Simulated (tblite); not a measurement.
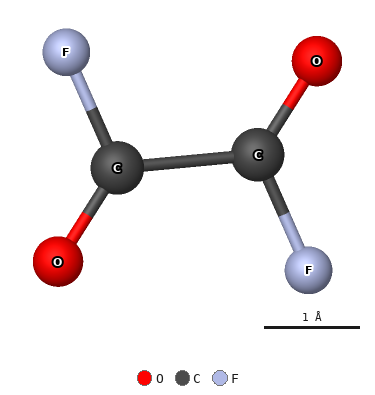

Fig. 1: The input geometry (ball-and-stick view, seen at a tilt).

C2F2O2: frequency calculation

System: C2F2O2 (Oxalyl fluoride).
Method: GFN2-xTB harmonic vibrations, gas phase (tblite 0.8.0).

Input file:
```
{"job": {"kind": "ir", "xc": "GFN2-xTB", "basis": "xTB"}, "charge": 0, "multiplicity": 1}
O     -1.149281    -1.079985    -0.773893
C     -0.730170    -0.165582    -0.166122
F     -1.531417     0.774305     0.356513
C      0.730946     0.165489     0.160013
O      1.150277     1.079721     0.767889
F      1.532767    -0.771958    -0.365974
```

The first line tells a small driver script what to run in tblite; the rest is the geometry in Å.

Run on 1 CPU thread, shared host.

Launched with:
```bash
OMP_NUM_THREADS=1 python <driver script> task.json out
```

Output:
```
mode    cm-1     km/mol
  1      40.2      0.22
  2     191.8      7.78
  3     379.3     62.79
  4     388.8      0.10
  5     522.8      0.00
  6     621.5     77.42
  7     739.9      0.00
  8     778.4      0.00
  9    1014.0    491.64
 10    1088.3      0.00
 11    1866.3    562.07
 12    1868.7      0.00
```

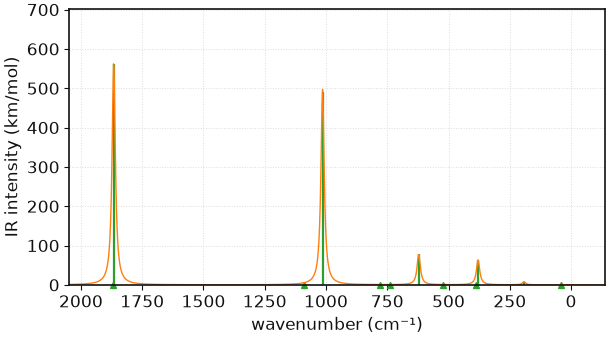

Fig. 2: Harmonic infrared spectrum, unscaled: sticks (degenerate modes added up, dark ones marked on the axis) with a Lorentzian envelope of 16 cm⁻¹ full width, scaled to the tallest stick. 12 modes from 40 to 1869 cm⁻¹, none imaginary. The strongest line is at 1866 cm⁻¹ (562 km/mol). All modes, in cm⁻¹ (km/mol): 40 (0.2), 192 (7.8), 379 (63), 389 (0.1), 523 (0.0), 622 (77), 740 (0.0), 778 (0.0), 1014 (492), 1088 (0.0), 1866 (562), 1869 (0.0).

Key numbers:

```csv
quantity,value
outcome,converged
total energy,−594.1658 eV
zero-point energy,13.5810 kcal/mol
peak memory,0.17 GiB
```
